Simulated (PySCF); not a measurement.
# GeH₇NSSi: core binding energies at several levels of theory

How much do the core binding energies of GeH₇NSSi (`[SiH3][NH][GeH2][SH]`) depend on the level of theory, and what does each level cost?

Computed with PySCF 2.14.0, with density-fitted response routines of our own, on a single molecule in the gas phase. Atoms are numbered from 0 throughout.

## Step 1: The molecule as given

11 atoms, charge 0, multiplicity 1; geometry from: GFN2-xTB. The atoms were then displaced at random by about 0.01 Å, so the start is not that level's minimum.

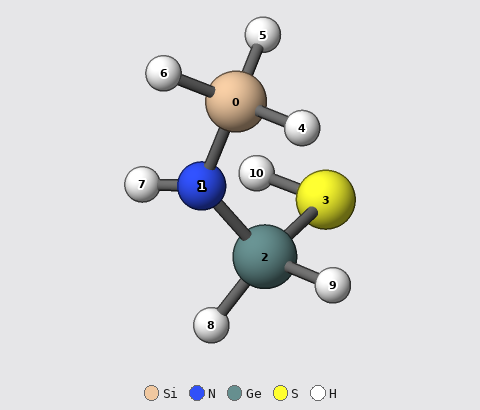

The starting geometry (silicon light orange, nitrogen blue, germanium teal, sulfur yellow, hydrogen white), atoms numbered.

## Step 2: Relaxing the molecule at PBE0-D3(BJ)/def2-SVP

The job: settings as JSON, then the geometry in Å.

```
{"job": {"xc": "PBE0", "basis": "def2-SVP", "d3": "d3bj", "grid": 1, "shake": 0.01, "kind": "geom"}, "charge": 0, "multiplicity": 1}
Si    -1.511250     0.811980     0.373320
N     -0.471540    -0.048620    -0.684040
Ge     0.867750    -1.136070    -0.170830
S      2.529420    -0.040560     0.889540
H     -2.021890    -0.137260     1.338890
H     -0.849360     1.948620     1.048800
H     -2.561230     1.349260    -0.522040
H     -0.367070     0.334210    -1.619590
H      1.405270    -1.787540    -1.400590
H      0.332110    -2.137020     0.817810
H      2.685920     0.817170    -0.086920
```

Started as:

```console
$ OMP_NUM_THREADS=1 python probes_run.py task.json out
```

This one command runs all jobs of the session in turn.

What it wrote:

```text
step   0  E = -2822.58730037  max force = 0.017922
step   1  E = -2822.59185086  max force = 0.006993
step   2  E = -2822.59243950  max force = 0.001363
step   3  E = -2822.59250176  max force = 0.000737
step   4  E = -2822.59257672  max force = 0.001091
step   5  E = -2822.59274752  max force = 0.001420
step   6  E = -2822.59284203  max force = 0.001386
step   7  E = -2822.59289883  max force = 0.000709
step   8  E = -2822.59292943  max force = 0.000463
step   9  E = -2822.59293395  max force = 0.000597
step  10  E = -2822.59292611  max force = 0.000677
step  11  E = -2822.59292561  max force = 0.000533
step  12  E = -2822.59293508  max force = 0.000219
optimisation converged
```

Run time: 1.9 min. Hardware: 1 thread of Arm Neoverse N1, shared host; peak memory 0.5 GiB.

Relaxation path:

```csv
step,energy from step 0 (eV),largest force component (eV/Å)
0,0.0000,0.9216
1,-0.1238,0.3596
2,-0.1398,0.0701
3,-0.1415,0.0379
4,-0.1436,0.0561
5,-0.1482,0.0730
6,-0.1508,0.0713
7,-0.1523,0.0365
8,-0.1532,0.0238
9,-0.1533,0.0307
10,-0.1531,0.0348
11,-0.1531,0.0274
12,-0.1533,0.0113
```

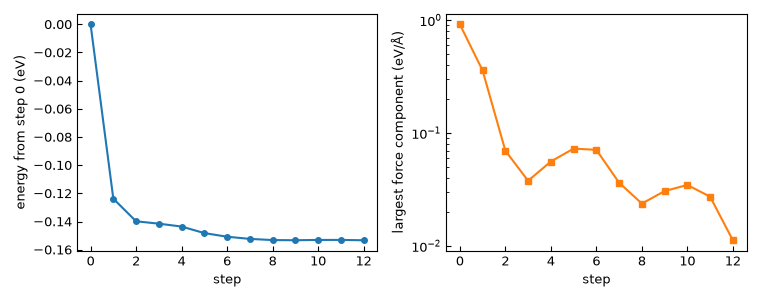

Energy and largest force along the relaxation.

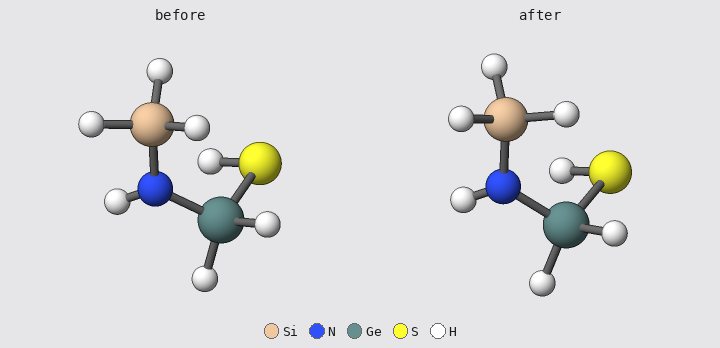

The geometry before (left) and after (right).

Distances of close pairs at the start and the end, largest changes first:

```
  bond  before (Å)  after (Å)  change (Å)
Ge2–H8       1.492      1.538      +0.046
Si0–H4       1.447      1.493      +0.046
S3–H10       1.309      1.350      +0.041
N1–Ge2       1.800      1.831      +0.031
Ge2–H9       1.505      1.534      +0.029
Si0–N1       1.715      1.741      +0.027
Ge2–S3       2.255      2.234      -0.021
Si0–H5       1.479      1.498      +0.019
```

The final coordinates are the input of the step that follows.

```
                         at the end point                value
  point group (found at 0.08 Å tolerance)                   C1
rotational constants (GHz, main isotopes)  4.202, 1.494, 1.179
                        dipole moment (D)                 2.08
```

## Step 3: Core holes by ΔSCF: SCAN, X2C

The job: settings as JSON, then the geometry in Å.

```
{"job": {"kind": "xps"}, "charge": 0, "multiplicity": 1}
Si    -1.362546     0.755888     0.907123
N     -0.416783    -0.101770    -0.277024
Ge     0.940328    -1.277233     0.082229
S      2.631695    -0.317806     1.182841
H     -1.348224    -0.071225     2.149734
H     -0.844857     2.122623     1.235253
H     -2.767777     0.917180     0.420054
H     -0.415260     0.257142    -1.227595
H      1.413824    -1.825848    -1.274155
H      0.447210    -2.367315     1.042531
H      2.912547     0.556365     0.192911
```

Level: delta-SCF UKS SCAN, pcX-2 on the ionised atom, pcseg-1 elsewhere, spin-free X2C.

What it wrote:

```text
ground state, core basis on atom 0 (Si), 154 functions
  cycle   1  E = -2842.19934596  |g| = 5.27e-01
  cycle   2  E = -2842.06936335  |g| = 8.83e-01
  cycle   3  E = -2842.26063856  |g| = 1.21e-01
  cycle   4  E = -2842.26417194  |g| = 4.97e-02
  cycle   5  E = -2842.26497530  |g| = 1.06e-02
  cycle   6  E = -2842.26501785  |g| = 2.59e-03
  cycle   7  E = -2842.26502005  |g| = 9.51e-04
  cycle   8  E = -2842.26501986  |g| = 2.31e-04
  E(ground) = -2842.40448043 Eh
hole in Si 1s of atom 0
  cycle   1  E = -2773.33035525  |g| = 4.35e+00
  cycle   2  E = -2771.98936761  |g| = 2.42e+00
  cycle   3  E = -2767.90575967  |g| = 2.34e+00
  cycle   4  E = -2774.21746815  |g| = 5.78e-01
  cycle   5  E = -2774.24752331  |g| = 5.25e-01
  cycle   6  E = -2774.37873359  |g| = 1.02e-01
  cycle   7  E = -2774.38533819  |g| = 2.75e-02
  cycle   8  E = -2774.38572888  |g| = 1.14e-02
  cycle   9  E = -2774.38579513  |g| = 5.62e-03
  cycle  10  E = -2774.38581816  |g| = 1.01e-03
  cycle  11  E = -2774.38581847  |g| = 2.58e-04
  E(ion) = -2774.53341531 Eh   <S^2> = 0.7523   hole on atom = 1.000   binding energy = 1846.866 eV
hole in Si 2p of atom 0
  cycle   1  E = -2837.99063867  |g| = 1.23e+00
  cycle   2  E = -2836.53662828  |g| = 1.53e+00
  cycle   3  E = -2837.90652341  |g| = 7.26e-01
  cycle   4  E = -2838.28273050  |g| = 2.22e-01
  cycle   5  E = -2838.29453014  |g| = 1.95e-01
  cycle   6  E = -2838.31298969  |g| = 2.95e-02
  cycle   7  E = -2838.31346715  |g| = 9.61e-03
  cycle   8  E = -2838.31352457  |g| = 2.87e-03
  cycle   9  E = -2838.31352598  |g| = 7.37e-04
  cycle  10  E = -2838.31352734  |g| = 3.14e-04
  E(ion) = -2838.46403265 Eh   <S^2> = 0.7517   hole on atom = 1.003   binding energy = 107.225 eV
  2p3/2 = 106.998 eV   2p1/2 = 107.622 eV
ground state, core basis on atom 1 (N), 143 functions
  cycle   1  E = -2842.18447819  |g| = 7.51e-02
  cycle   2  E = -2842.18452635  |g| = 1.73e-02
  cycle   3  E = -2842.18456106  |g| = 1.47e-02
  cycle   4  E = -2842.18462826  |g| = 4.91e-03
  cycle   5  E = -2842.18463439  |g| = 9.66e-04
  cycle   6  E = -2842.18463728  |g| = 2.45e-04
  E(ground) = -2842.36342824 Eh
hole in N 1s of atom 1
  cycle   1  E = -2826.60340465  |g| = 1.87e+00
  cycle   2  E = -2824.77427170  |g| = 2.50e+00
  cycle   3  E = -2827.09059083  |g| = 6.08e-01
  cycle   4  E = -2827.16944154  |g| = 4.71e-01
  cycle   5  E = -2827.32532226  |g| = 1.16e-01
  cycle   6  E = -2827.33227529  |g| = 2.89e-02
  cycle   7  E = -2827.33279301  |g| = 1.13e-02
  cycle   8  E = -2827.33287576  |g| = 2.07e-03
  cycle   9  E = -2827.33287900  |g| = 8.63e-04
  cycle  10  E = -2827.33287826  |g| = 2.93e-04
  E(ion) = -2827.51096560 Eh   <S^2> = 0.7669   hole on atom = 1.000   binding energy = 404.156 eV
ground state, core basis on atom 3 (S), 154 functions
  cycle   1  E = -2842.31342560  |g| = 4.06e-01
  cycle   2  E = -2842.31331067  |g| = 4.31e-02
  cycle   3  E = -2842.31277835  |g| = 5.98e-02
  cycle   4  E = -2842.31384027  |g| = 5.25e-03
  cycle   5  E = -2842.31384763  |g| = 1.98e-03
  cycle   6  E = -2842.31384644  |g| = 4.62e-04
  E(ground) = -2842.48032564 Eh
hole in S 1s of atom 3
  cycle   1  E = -2750.07904910  |g| = 5.08e+00
  cycle   2  E = -2748.68193770  |g| = 2.51e+00
  cycle   3  E = -2737.02308071  |g| = 2.91e+00
  cycle   4  E = -2751.24466030  |g| = 2.82e-01
  cycle   5  E = -2751.27459971  |g| = 2.02e-01
  cycle   6  E = -2751.29989238  |g| = 4.92e-02
  cycle   7  E = -2751.30107976  |g| = 1.10e-02
  cycle   8  E = -2751.30114699  |g| = 3.80e-03
  cycle   9  E = -2751.30115507  |g| = 8.97e-04
  cycle  10  E = -2751.30115552  |g| = 6.11e-04
  cycle  11  E = -2751.30115650  |g| = 1.02e-04
  E(ion) = -2751.45956433 Eh   <S^2> = 0.7514   hole on atom = 1.000   binding energy = 2476.801 eV
hole in S 2p of atom 3
  cycle   1  E = -2835.63828264  |g| = 1.52e+00
  cycle   2  E = -2833.99389076  |g| = 1.72e+00
  cycle   3  E = -2835.60867528  |g| = 8.60e-01
  cycle   4  E = -2836.05310916  |g| = 2.10e-01
  cycle   5  E = -2836.07722595  |g| = 1.28e-01
  cycle   6  E = -2836.08530064  |g| = 2.37e-02
  cycle   7  E = -2836.08559310  |g| = 6.44e-03
  cycle   8  E = -2836.08560686  |g| = 3.77e-03
  cycle   9  E = -2836.08561716  |g| = 6.98e-04
  cycle  10  E = -2836.08561817  |g| = 3.03e-04
  E(ion) = -2836.25963569 Eh   <S^2> = 0.7531   hole on atom = 1.001   binding energy = 169.274 eV
  2p3/2 = 169.023 eV   2p1/2 = 170.268 eV
```

Wall time 39 s (1 thread of Arm Neoverse N1, shared host); peak memory 0.51 GiB.

Binding energies by hole, beside the orbital energy of the ground state; the difference holds orbital relaxation and, for a density functional, its self-interaction error:

```csv
hole,stands for,environment,ΔSCF (eV; 2p as the shell's mean),−ε (eV),⟨S²⟩
Si1s on Si0,Si0,"silicon bonded to N, 3 H",1846.87,1793.6,0.752
Si2p on Si0,Si0,"silicon bonded to N, 3 H",107.21,96.4,0.752
N1s on N1,N1,"nitrogen bonded to Ge, Si, H",404.16,385.8,0.767
S1s on S3,S3,"sulfur bonded to Ge, H",2476.80,2414.8,0.751
S2p on S3,S3,"sulfur bonded to Ge, H",169.44,158.0,0.753
```

With the spin-orbit splitting: Si0 2p3/2 107.00, 2p1/2 107.62 eV; S3 2p3/2 169.02, 2p1/2 170.27 eV. The table gives each 2p level as the mean over the whole 2p shell (two parts 2p3/2, one part 2p1/2), which differs a little from the single hole in the log.

## Step 4: Core holes by ΔSCF: B3LYP, X2C

The job, as its differences from that of step 3:

```diff
@@ -1,2 +1,2 @@
-{"job": {"kind": "xps"}, "charge": 0, "multiplicity": 1}
+{"job": {"kind": "xps", "xc": "B3LYP"}, "charge": 0, "multiplicity": 1}
 Si    -1.362546     0.755888     0.907123
```

Level: delta-SCF UKS B3LYP, pcX-2 on the ionised atom, pcseg-1 elsewhere, spin-free X2C.

What it wrote:

```text
ground state, core basis on atom 0 (Si), 154 functions
  cycle   1  E = -2842.32405521  |g| = 4.72e-01
  cycle   2  E = -2842.25358971  |g| = 7.22e-01
  cycle   3  E = -2842.37601166  |g| = 9.37e-02
  cycle   4  E = -2842.37820789  |g| = 2.82e-02
  cycle   5  E = -2842.37847483  |g| = 5.22e-03
  cycle   6  E = -2842.37848444  |g| = 9.61e-04
  cycle   7  E = -2842.37848257  |g| = 2.20e-04
  E(ground) = -2842.38234049 Eh
hole in Si 1s of atom 0
  cycle   1  E = -2773.48279528  |g| = 4.39e+00
  cycle   2  E = -2772.69077485  |g| = 2.33e+00
  cycle   3  E = -2772.96023274  |g| = 1.47e+00
  cycle   4  E = -2774.42795284  |g| = 5.31e-01
  cycle   5  E = -2774.48961941  |g| = 3.77e-01
  cycle   6  E = -2774.55483515  |g| = 4.53e-02
  cycle   7  E = -2774.55596044  |g| = 1.07e-02
  cycle   8  E = -2774.55602946  |g| = 2.78e-03
  cycle   9  E = -2774.55603500  |g| = 6.14e-04
  cycle  10  E = -2774.55603399  |g| = 2.96e-04
  E(ion) = -2774.55991428 Eh   <S^2> = 0.7518   hole on atom = 1.000   binding energy = 1845.542 eV
hole in Si 2p of atom 0
  cycle   1  E = -2838.11285945  |g| = 1.22e+00
  cycle   2  E = -2837.71227712  |g| = 1.23e+00
  cycle   3  E = -2838.34949876  |g| = 3.37e-01
  cycle   4  E = -2838.43092988  |g| = 1.12e-01
  cycle   5  E = -2838.43478543  |g| = 8.45e-02
  cycle   6  E = -2838.43823697  |g| = 1.91e-02
  cycle   7  E = -2838.43841042  |g| = 4.09e-03
  cycle   8  E = -2838.43842173  |g| = 1.12e-03
  cycle   9  E = -2838.43842195  |g| = 2.92e-04
  E(ion) = -2838.44231315 Eh   <S^2> = 0.7520   hole on atom = 1.002   binding energy = 107.214 eV
  2p3/2 = 106.990 eV   2p1/2 = 107.609 eV
ground state, core basis on atom 1 (N), 143 functions
  cycle   1  E = -2842.32341821  |g| = 5.70e-02
  cycle   2  E = -2842.32319007  |g| = 4.20e-02
  cycle   3  E = -2842.32338356  |g| = 3.16e-02
  cycle   4  E = -2842.32359597  |g| = 2.87e-03
  cycle   5  E = -2842.32359763  |g| = 2.53e-04
  E(ground) = -2842.32716358 Eh
hole in N 1s of atom 1
  cycle   1  E = -2826.75565724  |g| = 1.88e+00
  cycle   2  E = -2825.90788312  |g| = 2.19e+00
  cycle   3  E = -2827.40246977  |g| = 3.86e-01
  cycle   4  E = -2827.44356043  |g| = 2.15e-01
  cycle   5  E = -2827.47553226  |g| = 4.56e-02
  cycle   6  E = -2827.47671937  |g| = 4.78e-03
  cycle   7  E = -2827.47673355  |g| = 1.76e-03
  cycle   8  E = -2827.47673706  |g| = 5.28e-04
  cycle   9  E = -2827.47673543  |g| = 2.33e-04
  E(ion) = -2827.48046890 Eh   <S^2> = 0.7596   hole on atom = 1.000   binding energy = 403.999 eV
ground state, core basis on atom 3 (S), 154 functions
  cycle   1  E = -2842.44184553  |g| = 2.25e-01
  cycle   2  E = -2842.44155351  |g| = 6.44e-02
  cycle   3  E = -2842.44086706  |g| = 7.95e-02
  cycle   4  E = -2842.44225273  |g| = 1.02e-02
  cycle   5  E = -2842.44227419  |g| = 1.45e-03
  cycle   6  E = -2842.44227513  |g| = 1.07e-04
  E(ground) = -2842.44594997 Eh
hole in S 1s of atom 3
  cycle   1  E = -2750.28920420  |g| = 5.14e+00
  cycle   2  E = -2749.14212212  |g| = 2.49e+00
  cycle   3  E = -2742.48696487  |g| = 2.44e+00
  cycle   4  E = -2751.39209826  |g| = 3.81e-01
  cycle   5  E = -2751.47180447  |g| = 2.21e-01
  cycle   6  E = -2751.49383378  |g| = 1.04e-01
  cycle   7  E = -2751.49852139  |g| = 2.84e-02
  cycle   8  E = -2751.49887281  |g| = 6.91e-03
  cycle   9  E = -2751.49889468  |g| = 1.85e-03
  cycle  10  E = -2751.49889850  |g| = 7.26e-04
  cycle  11  E = -2751.49889880  |g| = 1.17e-04
  E(ion) = -2751.50257621 Eh   <S^2> = 0.7516   hole on atom = 1.000   binding energy = 2474.695 eV
hole in S 2p of atom 3
  cycle   1  E = -2835.79535044  |g| = 1.52e+00
  cycle   2  E = -2835.03540188  |g| = 1.57e+00
  cycle   3  E = -2836.01937839  |g| = 6.07e-01
  cycle   4  E = -2836.20696392  |g| = 2.23e-01
  cycle   5  E = -2836.22727245  |g| = 7.91e-02
  cycle   6  E = -2836.23051107  |g| = 9.63e-03
  cycle   7  E = -2836.23057176  |g| = 2.76e-03
  cycle   8  E = -2836.23057176  |g| = 8.95e-04
  cycle   9  E = -2836.23057375  |g| = 1.79e-04
  E(ion) = -2836.23430475 Eh   <S^2> = 0.7519   hole on atom = 1.001   binding energy = 169.027 eV
  2p3/2 = 168.729 eV   2p1/2 = 169.958 eV
```

Run time: 63 s. Hardware: 1 thread of Arm Neoverse N1, shared host; peak memory 0.67 GiB.

Binding energies by hole, beside the orbital energy of the ground state; the difference holds orbital relaxation and, for a density functional, its self-interaction error:

```
       hole  stands for                   environment  ΔSCF (eV; 2p as the shell's mean)  −ε (eV)   ⟨S²⟩
Si1s on Si0         Si0      silicon bonded to N, 3 H                            1845.54   1803.1  0.752
Si2p on Si0         Si0      silicon bonded to N, 3 H                             107.20     99.0  0.752
  N1s on N1          N1  nitrogen bonded to Ge, Si, H                             404.00    389.5  0.760
  S1s on S3          S3        sulfur bonded to Ge, H                            2474.70   2425.0  0.752
  S2p on S3          S3        sulfur bonded to Ge, H                             169.14    160.2  0.752
```

With the spin-orbit splitting: Si0 2p3/2 106.99, 2p1/2 107.61 eV; S3 2p3/2 168.73, 2p1/2 169.96 eV. The table gives each 2p level as the mean over the whole 2p shell (two parts 2p3/2, one part 2p1/2), which differs a little from the single hole in the log.

## Step 5: Core holes by ΔSCF: PBE0, X2C

The job, as its differences from that of step 4:

```diff
@@ -1,2 +1,2 @@
-{"job": {"kind": "xps", "xc": "B3LYP"}, "charge": 0, "multiplicity": 1}
+{"job": {"kind": "xps", "xc": "PBE0"}, "charge": 0, "multiplicity": 1}
 Si    -1.362546     0.755888     0.907123
```

With the program's defaults for keys left out, this is: delta-SCF UKS PBE0, pcX-2 on the ionised atom, pcseg-1 elsewhere, spin-free X2C.

What it wrote:

```text
ground state, core basis on atom 0 (Si), 154 functions
  cycle   1  E = -2841.64132765  |g| = 4.16e-01
  cycle   2  E = -2841.60706749  |g| = 5.66e-01
  cycle   3  E = -2841.68323369  |g| = 7.45e-02
  cycle   4  E = -2841.68454196  |g| = 2.38e-02
  cycle   5  E = -2841.68473417  |g| = 4.04e-03
  cycle   6  E = -2841.68473798  |g| = 7.49e-04
  cycle   7  E = -2841.68473705  |g| = 1.95e-04
  E(ground) = -2841.68772105 Eh
hole in Si 1s of atom 0
  cycle   1  E = -2772.82102532  |g| = 4.38e+00
  cycle   2  E = -2772.75600706  |g| = 2.07e+00
  cycle   3  E = -2773.48198719  |g| = 7.72e-01
  cycle   4  E = -2773.85950787  |g| = 2.45e-01
  cycle   5  E = -2773.87887940  |g| = 1.78e-01
  cycle   6  E = -2773.89405951  |g| = 2.51e-02
  cycle   7  E = -2773.89434911  |g| = 6.39e-03
  cycle   8  E = -2773.89437695  |g| = 2.15e-03
  cycle   9  E = -2773.89438073  |g| = 3.66e-04
  E(ion) = -2773.89739630 Eh   <S^2> = 0.7518   hole on atom = 1.000   binding energy = 1844.669 eV
hole in Si 2p of atom 0
  cycle   1  E = -2837.43280787  |g| = 1.22e+00
  cycle   2  E = -2837.38518160  |g| = 9.72e-01
  cycle   3  E = -2837.72955010  |g| = 1.96e-01
  cycle   4  E = -2837.75557724  |g| = 5.42e-02
  cycle   5  E = -2837.75726579  |g| = 2.38e-02
  cycle   6  E = -2837.75764492  |g| = 5.93e-03
  cycle   7  E = -2837.75766454  |g| = 2.37e-03
  cycle   8  E = -2837.75766760  |g| = 7.22e-04
  cycle   9  E = -2837.75766887  |g| = 1.94e-04
  E(ion) = -2837.76069066 Eh   <S^2> = 0.7525   hole on atom = 1.002   binding energy = 106.860 eV
  2p3/2 = 106.637 eV   2p1/2 = 107.253 eV
ground state, core basis on atom 1 (N), 143 functions
  cycle   1  E = -2841.63080962  |g| = 7.48e-02
  cycle   2  E = -2841.63066595  |g| = 3.53e-02
  cycle   3  E = -2841.63063355  |g| = 3.84e-02
  cycle   4  E = -2841.63095214  |g| = 1.92e-03
  cycle   5  E = -2841.63095538  |g| = 2.09e-04
  E(ground) = -2841.63373145 Eh
hole in N 1s of atom 1
  cycle   1  E = -2826.07550043  |g| = 1.88e+00
  cycle   2  E = -2825.45096666  |g| = 2.04e+00
  cycle   3  E = -2826.74301915  |g| = 3.47e-01
  cycle   4  E = -2826.78181887  |g| = 1.57e-01
  cycle   5  E = -2826.79822748  |g| = 3.60e-02
  cycle   6  E = -2826.79899261  |g| = 3.64e-03
  cycle   7  E = -2826.79900175  |g| = 1.41e-03
  cycle   8  E = -2826.79900403  |g| = 4.84e-04
  E(ion) = -2826.80193096 Eh   <S^2> = 0.7617   hole on atom = 1.000   binding energy = 403.594 eV
ground state, core basis on atom 3 (S), 154 functions
  cycle   1  E = -2841.74952684  |g| = 2.79e-01
  cycle   2  E = -2841.74917769  |g| = 6.37e-02
  cycle   3  E = -2841.74833749  |g| = 8.52e-02
  cycle   4  E = -2841.74996135  |g| = 6.88e-03
  cycle   5  E = -2841.74997048  |g| = 1.15e-03
  cycle   6  E = -2841.74997092  |g| = 1.41e-04
  E(ground) = -2841.75291699 Eh
hole in S 1s of atom 3
  cycle   1  E = -2749.61973110  |g| = 5.13e+00
  cycle   2  E = -2749.13092197  |g| = 2.33e+00
  cycle   3  E = -2747.55613346  |g| = 1.90e+00
  cycle   4  E = -2750.77103200  |g| = 3.15e-01
  cycle   5  E = -2750.80916166  |g| = 2.07e-01
  cycle   6  E = -2750.82825257  |g| = 5.64e-02
  cycle   7  E = -2750.82970766  |g| = 1.46e-02
  cycle   8  E = -2750.82981079  |g| = 4.13e-03
  cycle   9  E = -2750.82982085  |g| = 1.04e-03
  cycle  10  E = -2750.82982048  |g| = 2.85e-04
  E(ion) = -2750.83277076 Eh   <S^2> = 0.7516   hole on atom = 1.000   binding energy = 2474.063 eV
hole in S 2p of atom 3
  cycle   1  E = -2835.10976271  |g| = 1.51e+00
  cycle   2  E = -2835.05526503  |g| = 1.19e+00
  cycle   3  E = -2835.47877068  |g| = 3.53e-01
  cycle   4  E = -2835.53178368  |g| = 1.69e-01
  cycle   5  E = -2835.54414938  |g| = 3.91e-02
  cycle   6  E = -2835.54495527  |g| = 4.81e-03
  cycle   7  E = -2835.54496865  |g| = 1.38e-03
  cycle   8  E = -2835.54496919  |g| = 2.49e-04
  E(ion) = -2835.54796341 Eh   <S^2> = 0.7522   hole on atom = 1.001   binding energy = 168.845 eV
  2p3/2 = 168.544 eV   2p1/2 = 169.769 eV
```

Run time: 60 s. Hardware: 1 thread of Arm Neoverse N1, shared host; peak memory 0.59 GiB.

The holes in one table. −ε is the ground-state orbital energy:

| hole | stands for | environment | ΔSCF (eV; 2p as the shell's mean) | −ε (eV) | ⟨S²⟩ |
| --- | --- | --- | --- | --- | --- |
| Si1s on Si0 | Si0 | silicon bonded to N, 3 H | 1844.67 | 1806.8 | 0.752 |
| Si2p on Si0 | Si0 | silicon bonded to N, 3 H | 106.84 | 99.7 | 0.753 |
| N1s on N1 | N1 | nitrogen bonded to Ge, Si, H | 403.59 | 391.4 | 0.762 |
| S1s on S3 | S3 | sulfur bonded to Ge, H | 2474.06 | 2429.7 | 0.752 |
| S2p on S3 | S3 | sulfur bonded to Ge, H | 168.95 | 161.4 | 0.752 |

With the spin-orbit splitting: Si0 2p3/2 106.64, 2p1/2 107.25 eV; S3 2p3/2 168.54, 2p1/2 169.77 eV. The table gives each 2p level as the mean over the whole 2p shell (two parts 2p3/2, one part 2p1/2), which differs a little from the single hole in the log.

(Part 1 of 3 ends here.)
